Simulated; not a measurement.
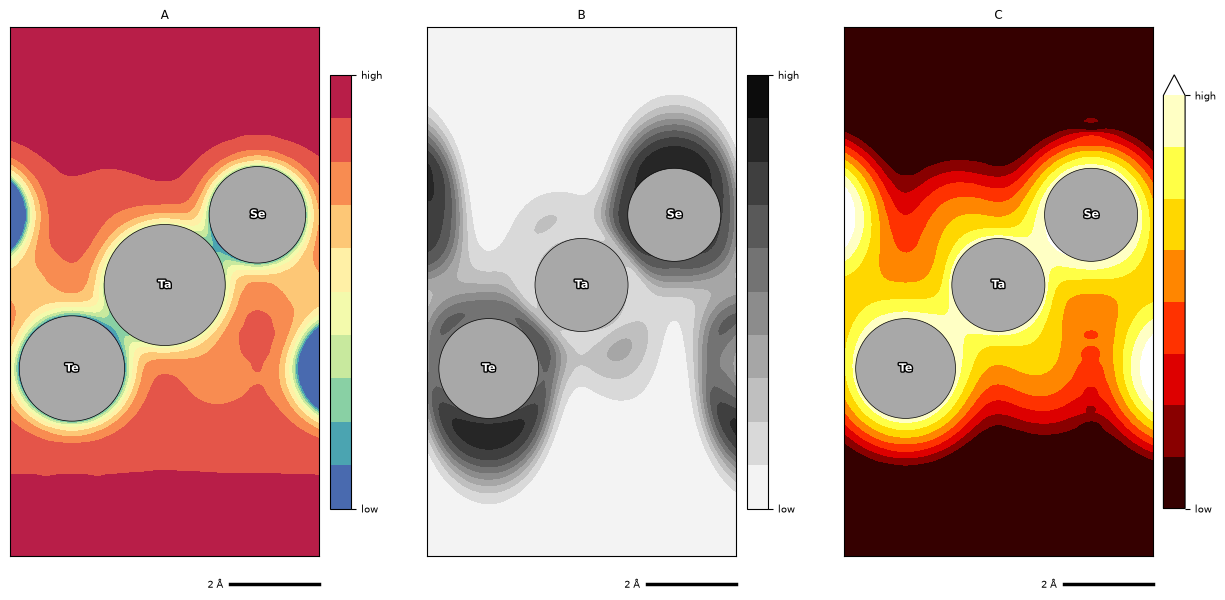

TaTeSe (slab): 3 fields on the (110) plane of the calculation cell, a cut from vacuum to vacuum, with unlabelled colour scales. Grey discs cover the atomic cores.

Computed without spin polarisation.

The calculation used DFT PBE+D3(BJ), scalar-relativistic, plane waves, PAW.

Match the panels to the quantities (electron localisation function, electrostatic potential energy of an electron and valence pseudo-density).

Answer. Panel A: electrostatic potential energy of an electron (low next to the atoms, rising into the space between them). Panel B: electron localisation function. Panel C: valence pseudo-density. From the grid: Ta–Se (2.60 Å): ρ at the midpoint is about 0.46 e/Å³; the ELF is about 0.45 at the midpoint. Ta–Te (2.79 Å): ρ is about 0.4 e/Å³ halfway; the ELF is about 0.55 at the midpoint.

Cost: the PBE+D3(BJ) single point behind this (3 atoms in its input) took 36 s (wall time) on one thread of Arm Neoverse V1, with a peak memory of 0.59 GiB. The host was shared with other jobs. The program was a development build.
